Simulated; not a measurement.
# Mo3Ru: from a guess to a relaxed structure, part 2 of 2

Aim: relax a trial structure of Mo3Ru and see where it ends.

DFT PBE, scalar-relativistic, plane waves, PAW. The steps go on from the part before.

**4. Spin check on a coarse mesh**

input.yaml reads:

```yaml
crystal:
  lattice:
    - [3.9535448801, 0.0, 0.0]
    - [0.0, 3.9535448801, 0.0]
    - [0.0, 0.0, 3.9535448801]
  atoms:
    - { symbol: Mo, position: [0.0, 0.5, 0.5], spin: 1.0 }
    - { symbol: Mo, position: [0.5, 0.0, 0.5], spin: 1.0 }
    - { symbol: Mo, position: [0.5, 0.5, 0.0], spin: 1.0 }
    - { symbol: Ru, position: [0.0, 0.0, 0.0], spin: 1.0 }
basis:
  ecutwfc: 420
kpoints:
  mp_grid: { grid: [4, 4, 4] }
hamiltonian:
  xc: pbe
scf:
  occupations: { method: gaussian, width: 0.1 }
  lower_state_search: "off"
output:
  forces: true
  stress: true
  eigenvalues: true
  populations: true
magnetization:
  spin_polarized: true
```

Run with:

```
$ dft run input.yaml --threads 1 --pin off --max-ram 2560MiB --backend cpu --events-out ev --progress --plain --runs-dir out
```

The program printed, shortened:

```text
[...]
SCF converged after 14 iterations
Magnetization: 0.0000 μB (29.0000 up, 29.0000 down)
Absolute magnetization: 0.0000 μB (∫|ρ↑−ρ↓|, with the PAW one-centre terms)
Spin contamination: 0.0000 ħ² per cell (⟨S²⟩ above its minimum at these occupations)
Per-site moments (μB) at R_I (Å): [(1.0758891057533127e-6, 1.1531760877081771), (1.0758891062065418e-6, 1.1531760877081771), (1.0758891058227313e-6, 1.1531760877081771), (-1.6160004782414617e-6, 1.1531760877081771)]
Free energy (F): -20745.899658 eV
[...]
E sigma→0 (E₀):  -20745.896350 eV
Entropy (-TS):   -0.006616 eV (-1.654 meV/atom)
Fermi energy:    20.624859 eV
[...]
--- Forces (eV/Å), atoms counted from 1 ---
  atom   1  Mo     0.00000000    -0.00000000    -0.00000000
  atom   2  Mo     0.00000000    -0.00000000     0.00000000
  atom   3  Mo     0.00000000    -0.00000000     0.00000000
  atom   4  Ru     0.00000000     0.00000000     0.00000000
[...]
--- Stress (GPa, compression-positive) ---
        0.023001       0.000000      -0.000000
        0.000000       0.023001       0.000000
        0.000000       0.000000       0.023001
  P = ⅓ Tr σ = 0.0230 GPa (0.230 kbar)
--- Band table (eV; the first three rows and the last of 20) ---
[...]
--- Löwdin populations: 4 sites ---
  site symbol       q [e]    m [muB]
     0     Mo     13.9248     0.0000
     1     Mo     13.9248     0.0000
     2     Mo     13.9248     0.0000
     3     Ru     15.9104    -0.0000
  spilling = 0.005433 (of n_electrons = 58.000000)
```

Run time: 9.4 s. Hardware: 1 thread of Intel Xeon at 2.50GHz (Skylake/Cascade Lake), shared host; peak memory 0.36 GiB.

By site:

```
atom  Löwdin electrons
 Mo1             13.92
 Mo2             13.92
 Mo3             13.92
 Ru4             15.91
```

The Löwdin counts miss 0.32 of the 58 electrons, which the atomic orbitals do not span, so they are no charges.

The same cell is solved with trial moments on Mo and Ru. The largest site moment that stays is 0.00 μB and the cell's total 0.00 μB. The workflow keeps spin only above 0.25 μB on a site, so the next run goes without spin.

**5. Relaxation on the finer mesh**

The end of the coarse run is made exact in the group found at a tolerance of 0.06 Å and reduced to its primitive cell.

input.yaml reads:

```yaml
crystal:
  lattice:
    - [3.9535448801, 0.0, 0.0]
    - [0.0, 3.9535448801, 0.0]
    - [0.0, 0.0, 3.9535448801]
  atoms:
    - { symbol: Mo, position: [0.0, 0.5, 0.5] }
    - { symbol: Mo, position: [0.5, 0.0, 0.5] }
    - { symbol: Mo, position: [0.5, 0.5, 0.0] }
    - { symbol: Ru, position: [0.0, 0.0, 0.0] }
basis:
  ecutwfc: 420
kpoints:
  mp_grid: { grid: [12, 12, 12] }
hamiltonian:
  xc: pbe
scf:
  occupations: { method: gaussian, width: 0.1 }
output:
  forces: true
  stress: true
  eigenvalues: true
  write_density: true
  write_potential: true
  elf: true
  volumetric_format: npy
relax:
  adjacent_minimum: "off"
  f_tol: 0.01
  max_steps: 80
  cell: { stress_tol: 0.05 }
```

Run with:

```
$ dft run input.yaml --threads 1 --pin off --max-ram 2560MiB --backend cpu --events-out ev --progress --plain --runs-dir out
```

The program printed:

```text
Warning: RAYON_NUM_THREADS=1 ignored (pool sized by the plan → 1); use --threads N
Engine: dft, x86_64-unknown-linux-gnu
Pseudopotentials: kind: paw
Pseudopotential: Mo, paw, valence charge 14, recommended cutoff 420 eV (normal), Mo.paw
Pseudopotential: Ru, paw, valence charge 16, recommended cutoff 420 eV (normal), Ru.paw
Functional definition: PBE
  parameter kappa = 0.804
  parameter beta = 0.06672455060314922
  exchange = pbe_x(kappa = kappa, mu = beta*pi^2/3)
  correlation = pbe_c(beta = beta)
Crystal: 4 atoms, lattice volume = 61.796 Å³
Basis set: ecut = 420 eV, 1213 PW (Γ), exchange–correlation on 54×54×54 points (8 copies of the dense FFT grid, shifted against one another)
Bands: 35, of which v1, the nominal top of the filled ones, is band 29 counted from 1 (28 counted from 0)
Symmetry: 48 space group operations
Space group: Pm-3m (ITA 221), of the structure as read, at distance tolerance 4.0e-5 Å
k-points: 84 of 1728
Non-local potential: Mo, projectors of the file, l = 0: 3, l = 1: 2, l = 2: 2, l = 3: 1
Non-local potential: Ru, projectors of the file, l = 0: 3, l = 1: 2, l = 2: 2, l = 3: 1
PAW form: soft (Blöchl's): semilocal exchange-correlation on the pseudo side does not see the compensation charge
PAW one-centre angular grid: Mo, 590 points (default); XC on 64 Gauss nodes
PAW one-centre angular grid: Ru, 590 points (default); XC on 64 Gauss nodes
Initial density: superposition of atomic densities (neutral atoms: chi_scale 0, normalization atom), corrected by the library's trained network
Initial wavefunctions: pseudopotential atomic-orbital guess
Functional: x = pbe(κ = 0.804, μ = 0.2195149727645171), c = pbe(β = 0.06672455060314922)
SCF iter   1: F=—  HF=-20745.907219 eV  |F-HF|=—  |Δ(HF+E_count)|=         —  Δρ=5.25e-3  dr2=1.05e-2  ethr=1.77e-3  ⟨swp⟩=4.9  Hψ=9747  notcnv=0
preconditioner: auto → Kerker (q_TF=auto, 2.700 Å⁻¹)  [metal: Δε(μ)=0.009 eV  Ē_g=4.062 eV  σ=0.100 eV  W_gap=0.05  n_scr=18 (ndim 8)  ℏωp=24.1 eV  f_vac=0.000  D(μ)=4.14/eV (n_scr^D=32)]
SCF iter   2: F=—  HF=-20745.907874 eV  |F-HF|=—  |Δ(HF+E_count)|=   6.55e-4  Δρ=2.88e-3  dr2=3.17e-3  ethr=1.82e-5  ⟨swp⟩=2.0  Hψ=4828  notcnv=0
SCF iter   3: F=—  HF=-20745.907604 eV  |F-HF|=—  |Δ(HF+E_count)|=   2.70e-4  Δρ=3.44e-4  dr2=4.49e-5  ethr=5.46e-6  ⟨swp⟩=2.0  Hψ=3919  notcnv=0
SCF iter   4: F=—  HF=-20745.907585 eV  |F-HF|=—  |Δ(HF+E_count)|=   1.83e-5  Δρ=7.23e-5  dr2=1.96e-6  ethr=7.73e-8  ⟨swp⟩=2.3  Hψ=4531  notcnv=0
SCF iter   5: F=—  HF=-20745.907585 eV  |F-HF|=—  |Δ(HF+E_count)|=   2.38e-7  Δρ=2.42e-5  dr2=2.82e-7  ethr=3.38e-9  ⟨swp⟩=2.7  Hψ=5244  notcnv=0
SCF iter   6: F=-20745.907585 eV  HF=-20745.907585 eV  |F-HF|=1.72e-8  |Δ(HF+E_count)|=   1.54e-8  Δρ=7.38e-6  dr2=3.10e-8  ethr=1.72e-10  ⟨swp⟩=9.0  Hψ=17177  notcnv=0
SCF 1 converged in 6 iterations: F = -20745.907585 eV  dr2 = 3.10e-8
relax step   1: F+E_penalty+E_count = -20745.90758506 eV  Δ(F+E_penalty+E_count) = +0.000e0 eV  max|allowed force component| = 2.630e-29 eV/Å  Δτ_max = 0.0000 Å  P = -0.990 GPa  Ω = 61.796 Å³  (6 SCF iters, dr2 threshold 1.00e-7 eV, accepted)
Crystal: 4 atoms, lattice volume = 61.068 Å³
Initial density: handed on by an earlier stage of this run
Initial wavefunctions: those handed on with the density
iter 1 solved again at ethr=3.56e-6 eV; its pass at ethr=3.10e-3 eV (dr2=2.07e-3 eV) is discarded
SCF iter   1: F=—  HF=-20745.905439 eV  |F-HF|=—  |Δ(HF+E_count)|=         —  Δρ=1.36e-3  dr2=1.95e-3  ethr=3.56e-6  ⟨swp⟩=2.0  Hψ=14185  notcnv=0
preconditioner: auto → Kerker (q_TF=auto, 2.705 Å⁻¹)  [metal: Δε(μ)=0.004 eV  Ē_g=4.133 eV  σ=0.100 eV  W_gap=0.02  n_scr=18 (ndim 8)  ℏωp=24.2 eV  f_vac=0.000  D(μ)=4.11/eV (n_scr^D=32)]
SCF iter   2: F=—  HF=-20745.905337 eV  |F-HF|=—  |Δ(HF+E_count)|=   1.01e-4  Δρ=5.96e-4  dr2=3.39e-4  ethr=3.35e-6  ⟨swp⟩=1.1  Hψ=2950  notcnv=0
SCF iter   3: F=—  HF=-20745.905329 eV  |F-HF|=—  |Δ(HF+E_count)|=   8.61e-6  Δρ=1.12e-4  dr2=4.63e-6  ethr=5.84e-7  ⟨swp⟩=1.8  Hψ=3095  notcnv=0
iter 4 did not close the SCF: its close was put off for the readings that it lacked (scf_convergence_deferred on its scf_iter line)
SCF iter   4: F=-20745.905329 eV  HF=-20745.905329 eV  |F-HF|=3.79e-8  |Δ(HF+E_count)|=   3.28e-7  Δρ=1.33e-5  dr2=1.02e-7  ethr=7.98e-9  ⟨swp⟩=2.2  Hψ=4853  notcnv=0
iter 5 did not close the SCF: its close was put off for the readings that it lacked (scf_convergence_deferred on its scf_iter line)
SCF iter   5: F=-20745.905329 eV  HF=-20745.905329 eV  |F-HF|=6.13e-9  |Δ(HF+E_count)|=   1.31e-8  Δρ=2.89e-6  dr2=8.26e-9  ethr=1.75e-10  ⟨swp⟩=2.2  Hψ=5200  notcnv=0
SCF iter   6: F=-20745.905329 eV  HF=-20745.905329 eV  |F-HF|=2.18e-10  |Δ(HF+E_count)|=   1.01e-9  Δρ=8.78e-7  dr2=4.97e-10  ethr=1.42e-11  ⟨swp⟩=4.4  Hψ=15341  notcnv=0
SCF 2 converged in 6 iterations: F = -20745.905329 eV  dr2 = 4.97e-10
relax step   2: F+E_penalty+E_count = -20745.90532907 eV  Δ(F+E_penalty+E_count) = +2.256e-3 eV  max|allowed force component| = 5.654e-30 eV/Å  Δτ_max = 0.0000 Å  P = +2.113 GPa  Ω = 61.068 Å³  energy of the carried Pulay correction = +2.188e-4 eV  (6 SCF iters, dr2 threshold 4.00e-7 eV, rejected (line search))
Crystal: 4 atoms, lattice volume = 61.562 Å³
iter 1 solved again at ethr=1.51e-6 eV; its pass at ethr=3.10e-3 eV (dr2=8.79e-4 eV) is discarded
SCF iter   1: F=—  HF=-20745.908449 eV  |F-HF|=—  |Δ(HF+E_count)|=         —  Δρ=9.32e-4  dr2=9.32e-4  ethr=1.51e-6  ⟨swp⟩=2.0  Hψ=13706  notcnv=0
preconditioner: auto → Kerker (q_TF=auto, 2.701 Å⁻¹)  [metal: Δε(μ)=0.006 eV  Ē_g=4.097 eV  σ=0.100 eV  W_gap=0.03  n_scr=18 (ndim 8)  ℏωp=24.1 eV  f_vac=0.000  D(μ)=4.15/eV (n_scr^D=32)]
SCF iter   2: F=—  HF=-20745.908401 eV  |F-HF|=—  |Δ(HF+E_count)|=   4.80e-5  Δρ=4.01e-4  dr2=1.54e-4  ethr=1.51e-6  ⟨swp⟩=1.1  Hψ=2950  notcnv=0
SCF iter   3: F=—  HF=-20745.908392 eV  |F-HF|=—  |Δ(HF+E_count)|=   8.85e-6  Δρ=7.77e-5  dr2=2.73e-6  ethr=2.65e-7  ⟨swp⟩=1.5  Hψ=3004  notcnv=0
SCF iter   4: F=—  HF=-20745.908391 eV  |F-HF|=—  |Δ(HF+E_count)|=   1.06e-6  Δρ=1.00e-5  dr2=5.90e-8  ethr=4.70e-9  ⟨swp⟩=2.3  Hψ=5034  notcnv=0
SCF iter   5: F=—  HF=-20745.908391 eV  |F-HF|=—  |Δ(HF+E_count)|=   8.90e-9  Δρ=2.49e-6  dr2=5.63e-9  ethr=1.02e-10  ⟨swp⟩=2.0  Hψ=5033  notcnv=0
SCF iter   6: F=—  HF=-20745.908391 eV  |F-HF|=—  |Δ(HF+E_count)|=  6.98e-10  Δρ=6.52e-7  dr2=3.11e-10  ethr=9.71e-12  ⟨swp⟩=2.0  Hψ=3578  notcnv=0
SCF iter   7: F=-20745.908391 eV  HF=-20745.908391 eV  |F-HF|=7.28e-12  |Δ(HF+E_count)|=  5.82e-11  Δρ=7.22e-8  dr2=3.56e-12  ethr=1.00e-12  ⟨swp⟩=5.1  Hψ=13138  notcnv=0
SCF 3 converged in 7 iterations: F = -20745.908391 eV  dr2 = 3.56e-12
relax step   3: F+E_penalty+E_count = -20745.90839073 eV  Δ(F+E_penalty+E_count) = -8.057e-4 eV  max|allowed force component| = 8.283e-30 eV/Å  Δτ_max = 0.0000 Å  P = -0.013 GPa  Ω = 61.562 Å³  energy of the carried Pulay correction = +7.010e-5 eV  (7 SCF iters, accepted)
Initial wavefunctions: pseudopotential atomic-orbital guess (no wavefunctions were taken with the density)
iter 1 solved again at ethr=5.57e-8 eV; its pass at ethr=3.10e-3 eV (dr2=3.23e-5 eV) is discarded
SCF iter   1: F=—  HF=-20745.908325 eV  |F-HF|=—  |Δ(HF+E_count)|=         —  Δρ=8.83e-6  dr2=7.13e-9  ethr=5.57e-8  ⟨swp⟩=3.0  Hψ=18254  notcnv=0
preconditioner: auto → Kerker (q_TF=auto, 2.701 Å⁻¹)  [metal: Δε(μ)=0.005 eV  Ē_g=4.094 eV  σ=0.100 eV  W_gap=0.03  n_scr=18 (ndim 8)  ℏωp=24.1 eV  f_vac=0.000  D(μ)=4.14/eV (n_scr^D=32)]
SCF iter   2: F=—  HF=-20745.908323 eV  |F-HF|=—  |Δ(HF+E_count)|=   1.87e-6  Δρ=4.53e-6  dr2=1.88e-9  ethr=1.23e-11  ⟨swp⟩=2.8  Hψ=5690  notcnv=0
SCF iter   3: F=—  HF=-20745.908323 eV  |F-HF|=—  |Δ(HF+E_count)|=  8.26e-10  Δρ=7.24e-7  dr2=1.05e-10  ethr=3.25e-12  ⟨swp⟩=2.0  Hψ=5229  notcnv=0
iter 4 did not close the SCF: its close was put off for the readings that it lacked (scf_convergence_deferred on its scf_iter line)
SCF iter   4: F=-20745.908323 eV  HF=-20745.908323 eV  |F-HF|=3.64e-12  |Δ(HF+E_count)|=  1.46e-11  Δρ=2.59e-7  dr2=1.55e-11  ethr=1.00e-12  ⟨swp⟩=1.0  Hψ=2940  notcnv=0
iter 5 did not close the SCF: its close was put off for the readings that it lacked (scf_convergence_deferred on its scf_iter line)
SCF iter   5: F=-20745.908323 eV  HF=-20745.908323 eV  |F-HF|=0.00e0  |Δ(HF+E_count)|=  3.64e-12  Δρ=4.01e-8  dr2=2.43e-13  ethr=1.00e-12  ⟨swp⟩=1.0  Hψ=2940  notcnv=0
iter 6 did not close the SCF: its close was put off for the readings that it lacked (scf_convergence_deferred on its scf_iter line)
SCF iter   6: F=-20745.908323 eV  HF=-20745.908323 eV  |F-HF|=0.00e0  |Δ(HF+E_count)|=  3.64e-12  Δρ=5.63e-9  dr2=7.24e-15  ethr=1.00e-12  ⟨swp⟩=1.0  Hψ=2940  notcnv=0
iter 7 did not close the SCF: its close was put off for the readings that it lacked (scf_convergence_deferred on its scf_iter line)
SCF iter   7: F=-20745.908323 eV  HF=-20745.908323 eV  |F-HF|=0.00e0  |Δ(HF+E_count)|=  3.64e-12  Δρ=1.44e-9  dr2=8.78e-16  ethr=1.00e-12  ⟨swp⟩=1.0  Hψ=2940  notcnv=0
SCF iter   8: F=-20745.908323 eV  HF=-20745.908323 eV  |F-HF|=0.00e0  |Δ(HF+E_count)|=  7.28e-12  Δρ=6.54e-10  dr2=1.56e-16  ethr=1.00e-12  ⟨swp⟩=2.0  Hψ=8449  notcnv=0
SCF 4 converged in 8 iterations: F = -20745.908323 eV  dr2 = 1.56e-16
relax step   4: F+E_penalty+E_count = -20745.90832346 eV  Δ(F+E_penalty+E_count) = +6.727e-5 eV  max|allowed force component| = 1.275e-29 eV/Å  Δτ_max = 0.0000 Å  P = -0.013 GPa  Ω = 61.562 Å³  stress off target by 1.26e-2 GPa  SCF on the basis re-selected at this cell (its energy is not comparable with the rows above)  (8 SCF iters)
basis re-selected at this cell: Δ(F+E_penalty+E_count) = +6.727e-5 eV, ΔP = +0.001 GPa vs the last step (what re-selecting the basis moved, of the pressure what is left beyond the Pulay correction that the steps carried, after the strain that the cell walked since its last selection, with what the two solves' SCF thresholds leave and, on support functions, any second-order correction that the steps lacked; it is no measure of the basis error at this ecutwfc). This SCF's stress stands 1.26e-2 GPa from its target on what of the cell is left free (relax.cell.stress_tol is 5.00e-2 GPa) and its largest allowed force component is 1.28e-29 eV/Å (relax.f_tol is 1.00e-2 eV/Å): within both
SCF converged after 8 iterations
Free energy (F): -20745.908323 eV
Harris-Foulkes:  -20745.908323 eV  (|F-HF|=0.00e0)
Internal energy: -20745.887609 eV  (E = F + TS)
E sigma→0 (E₀):  -20745.897966 eV
Entropy (-TS):   -0.020714 eV (-5.179 meV/atom)
Fermi energy:    20.851110 eV
--- Per-component energies (eV) ---
  E_band       = -244.529026
  E_kinetic    = 1836.942743
  E_local      = -3738.898762  (includes V_loc(G=0)·N_el)
  E_nonlocal   = 772.142617
  E_hartree    = 1232.483304
  E_xc         = -740.665412
  E_vxc        = -925.784192  (∫ρ·V_xc dr)
  E_paw        = -13064.724597  (= ΣΔE_a)
  E_vpaw       = -653.897984  (= ΣTr[D̂ρ^β])
  E_aug_tail   = -0.000057  (compensation charges beyond the density's cutoff)
  E_ewald      = -7043.167445
  E_smearing   = -0.020714  (= −TS)
  E_closure    = -0.000000  (closes the sum)
  Σ components = -20745.908323   (vs F -20745.908323, Δ=0.00e0)
--- Forces (eV/Å), atoms counted from 1 ---
  atom   1  Mo     0.00000000     0.00000000    -0.00000000
  atom   2  Mo     0.00000000     0.00000000     0.00000000
  atom   3  Mo     0.00000000     0.00000000    -0.00000000
  atom   4  Ru     0.00000000    -0.00000000    -0.00000000
  max |Σ_I F_I| component: 3.31e-29 eV/Å
--- Stress (GPa, compression-positive) ---
       -0.012575       0.000000       0.000000
        0.000000      -0.012575      -0.000000
        0.000000      -0.000000      -0.012575
  P = ⅓ Tr σ = -0.0126 GPa (-0.126 kbar)
--- Band table (eV; the first three rows and the last of 84) ---
  k-point 0: bands = ["-51.5437", "-39.9565", "-39.6967", "-39.6967", "-21.5588", "-21.5588", "-21.5588", "-14.3879", "-14.3879", "-14.3879", "-13.8011", "-13.8011", "-13.8011", "-13.4242", "-13.4242", "-13.4242", "13.8686", "15.5206", "15.5664", "15.5664", "16.1701", "16.1701", "16.1701", "19.6144", "19.6144", "19.6144", "22.0189", "22.0189", "24.2011", "24.2011", "24.2963", "24.2963", "24.2963", "24.7995", "24.7995"]
  k-point 1: bands = ["-51.5437", "-39.9527", "-39.7007", "-39.6966", "-21.5585", "-21.5585", "-21.5585", "-14.3793", "-14.3793", "-14.3744", "-13.8044", "-13.8044", "-13.8028", "-13.4435", "-13.4315", "-13.4315", "13.9649", "15.5920", "15.6295", "15.6393", "16.2134", "16.2414", "16.2414", "19.5328", "19.6671", "19.6671", "21.9201", "22.0402", "23.5251", "23.5251", "24.0200", "24.1491", "24.2921", "24.5295", "24.7953"]
  k-point 2: bands = ["-51.5436", "-39.9416", "-39.7122", "-39.6964", "-21.5575", "-21.5575", "-21.5574", "-14.3548", "-14.3548", "-14.3346", "-13.8146", "-13.8146", "-13.8075", "-13.4991", "-13.4516", "-13.4516", "14.2465", "15.7699", "15.8383", "15.8487", "16.3419", "16.4539", "16.4539", "19.3016", "19.8213", "19.8213", "21.6360", "22.1010", "22.4691", "22.4691", "23.4755", "23.8808", "23.9652", "24.2816", "24.3594"]
  k-point 83: bands = ["-51.5426", "-39.7820", "-39.7820", "-39.7820", "-21.5711", "-21.5711", "-21.5711", "-14.7260", "-14.2994", "-14.2994", "-14.2994", "-13.4724", "-13.4724", "-13.4724", "-13.4491", "-13.4491", "15.7969", "15.9359", "15.9359", "15.9359", "18.9764", "18.9764", "19.4106", "19.4106", "19.4106", "19.8302", "19.8302", "19.8302", "22.2219", "22.2219", "22.2219", "22.5312", "23.9218", "23.9218", "23.9218"]
--- Relaxed structure (3 steps of the walk, 2 accepted, 1 SCFs on fresh bases) ---
  F+E_penalty+E_count = -20745.90832346 eV   max|allowed force component| = 1.275e-29 eV/Å   (the final SCF, on the basis selected at the relaxed cell)
  cell:  # Å, volume = 61.5619 Å³
    - [3.94854666082863, -1.7654357823549661e-34, -4.81482486096809e-35]
    - [-1.6049416203226965e-35, 3.94854666082863, -8.024708101613482e-36]
    - [-4.81482486096809e-35, -8.024708101613482e-36, 3.94854666082863]
  atoms:
    - { symbol: Mo, position: [-7.183055158372776e-48, 0.5, 0.5] }
    - { symbol: Mo, position: [0.5, -1.980518650178317e-48, 0.5] }
    - { symbol: Mo, position: [0.5, 0.5, -2.6727647100921956e-51] }
    - { symbol: Ru, position: [-5.336229489772254e-48, 1.2547350421896924e-48, 1.8460469586239153e-48] }
```

It took 92 s on 1 thread of Intel Xeon at 2.50GHz (Skylake/Cascade Lake), shared host; peak memory 0.47 GiB.

Step by step:

| step | energy from step 1 (eV/cell) | largest force component (eV/Å) | pressure (GPa) | volume (Å³) |
| --- | --- | --- | --- | --- |
| 1 | 0.0000 | 0.0000 | -0.99 | 61.80 |
| 2 | 0.0023 | 0.0000 | 2.11 | 61.07 |
| 3 | -0.0008 | 0.0000 | -0.01 | 61.56 |
| 4 | -0.0007 | 0.0000 | -0.01 | 61.56 |

Step 1 is the start. Step 4 repeats the geometry before it on a plane-wave basis chosen anew for that cell, so its energy need not be comparable with the rows above. Step 2 was tried and not accepted.

|  | before | after | change |
| --- | --- | --- | --- |
| a (Å) | 3.954 | 3.949 | -0.1 % |
| b (Å) | 3.954 | 3.949 | -0.1 % |
| c (Å) | 3.954 | 3.949 | -0.1 % |
| volume (Å³/atom) | 15.45 | 15.39 | -0.4 % |
| shortest distance (Å) | 2.796 | 2.792 | -0.1 % |
| space group (0.01 Å) | Pm-3m | Pm-3m | same |

The run keeps the 48 symmetry operations of the start, so it could not have lowered the symmetry.

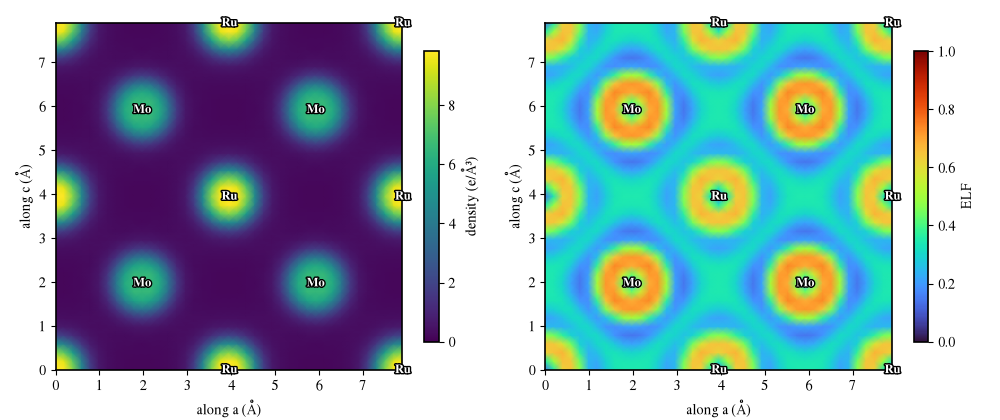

Density (left) and ELF (right) in a lattice plane of the grid's cell (edges 3.95 and 3.95 Å, at 0.000 of the third edge), which holds Mo and Ru. Only atoms in the plane are labelled. Both are smooth fields of the valence electrons: close to the nuclei they are not physical.

**6. What came out**

What follows sums up all 2 parts. Changes of volume or cell count from the first structure of part 1.

| quantity | value |
| --- | --- |
| symmetry at the end (tolerance 0.05 Å) | space group Pm-3m (No. 221) |
| conventional cell | a = 3.949 Å, b = 3.949 Å, c = 3.949 Å, α = 90.00°, β = 90.00°, γ = 90.00° |
| volume | 15.39 Å³/atom |
| energy over the elements | +0.22 eV/atom |
| gap on the mesh | none (metal) |

The space group Pm-3m (No. 221) is kept, and the volume per atom shrinks by 2.6 % from the first guess. The formation energy is positive, so the separate elements lie lower. No finished test with a distortion of lower symmetry is shown, so the end may be a saddle point. Other magnetic orders were not searched.
